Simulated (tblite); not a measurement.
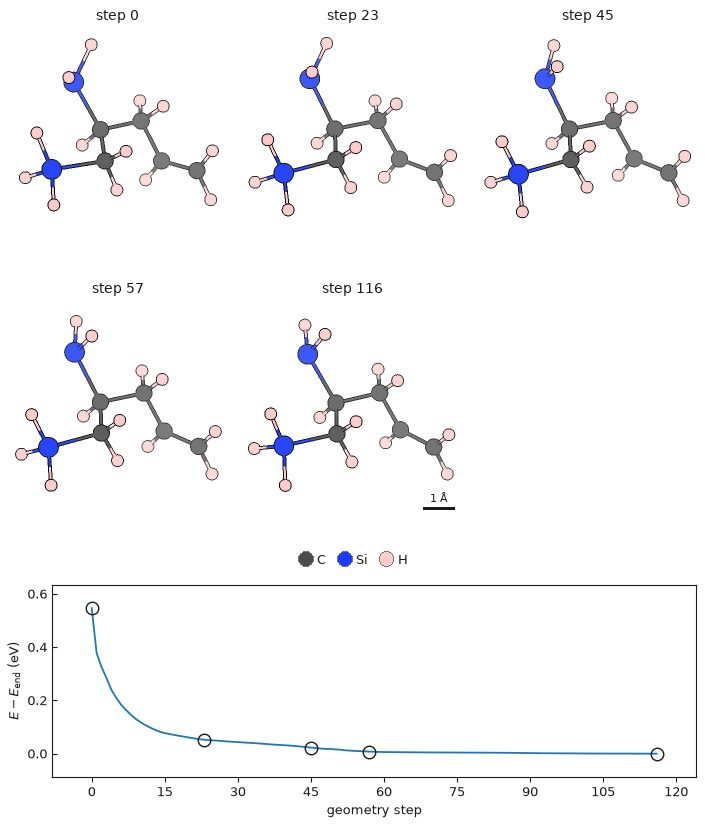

Frames of a relaxation of C₅H₁₃Si₂ (multiplicity 2), marked on the history of the run. The picture is a ball-and-stick view, seen at a tilt.

Method: GFN2-xTB geometry optimisation, gas phase in tblite. 

**What happens along the run?**

After 116 geometry steps the energy has fallen by 0.547 eV. An H atom moves most after the best rigid fit: 0.92 Å. Largest moves by element: H 0.92 Å, C 0.19 Å, Si 0.16 Å. Some distances before and after: Si–Si 3.195 → 3.365 Å, C–C 1.491 → 1.540 Å, C–Si 1.855 → 1.902 Å, C–H 1.141 → 1.097 Å. Bond angles that change, for instance: C–C–Si 105.6° → 112.8°, C–C–C 119.1° → 124.9°, C–C–H 104.4° → 109.9°. Among other motions, groups turn about C–Si by about 45°. From step 0 to 23: H atoms move most (0.32 Å), energy −0.494 eV. From step 23 to 45: an H atom moves most (0.38 Å), energy −0.029 eV. From step 45 to 57: an H atom moves most (0.27 Å), energy −0.015 eV. From step 57 to 116: an H atom moves most (0.24 Å), energy −0.008 eV.

| step | E − E(0), eV |
| --- | --- |
| 0 | 0.0000 |
| 1 | -0.1684 |
| 2 | -0.2211 |
| 3 | -0.2615 |
| 4 | -0.3056 |
| 5 | -0.3360 |
| 6 | -0.3622 |
| 7 | -0.3818 |
| 8 | -0.4000 |
| 9 | -0.4155 |
| 10 | -0.4286 |
| 16 | -0.4730 |
| 21 | -0.4892 |
| 27 | -0.4995 |
| 32 | -0.5055 |
| 38 | -0.5132 |
| 43 | -0.5200 |
| 49 | -0.5284 |
| 55 | -0.5369 |
| 60 | -0.5404 |
| 66 | -0.5415 |
| 71 | -0.5420 |
| 77 | -0.5426 |
| 83 | -0.5431 |
| 88 | -0.5440 |
| 94 | -0.5452 |
| 99 | -0.5456 |
| 105 | -0.5461 |
| 110 | -0.5463 |
| 116 | -0.5466 |

Run time: the GFN2-xTB geometry optimisation behind this (20 atoms in its input) took 2.4 s of wall time on one thread of Intel Xeon at 2.7 GHz, with a peak memory of 0.18 GiB. The host was shared, so the time is rough.
